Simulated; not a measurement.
# Pair distributions of amorphous SnO₂

Amorphous SnO₂ at 6.28 g/cm³. The cell comes from a melt at 5000 K, run with the pair potential of Pedone and co-workers (2006) and cooled to 300 K at 50 K/ps. After that the atoms were relaxed with PBE in the fixed cell. At this density PBE finds a pressure of 3.0 GPa: the cell would rather grow. g(r) compares the number of pairs at each distance with that of a uniform spread of atoms; distances are smeared by 0.07 Å.

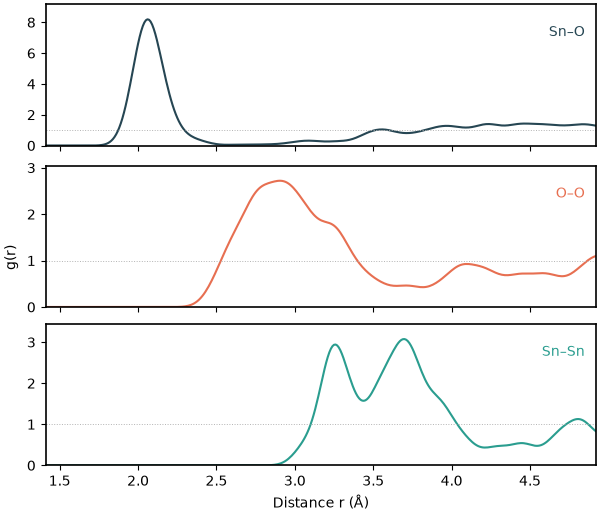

**Which pair of atoms stands closest, and where is its first peak?** Sn–O, at 2.06 Å.

**How many O neighbours has a Sn atom, and does the number depend on a cutoff?** The Sn–O bonds average 2.09 Å, with a spread of 0.09 Å. Any cutoff between 2.44 and 2.64 Å counts the same neighbours: 5.71 for each Sn atom on average.

Unless a measurement is named, the values are calculated.

Measured cost: 2.6 min on 4 threads of Arm Neoverse V1, shared host (relaxation of atoms, PBE, SnO2, 72 atoms, k-mesh 1×1×1, cutoff 420 eV).
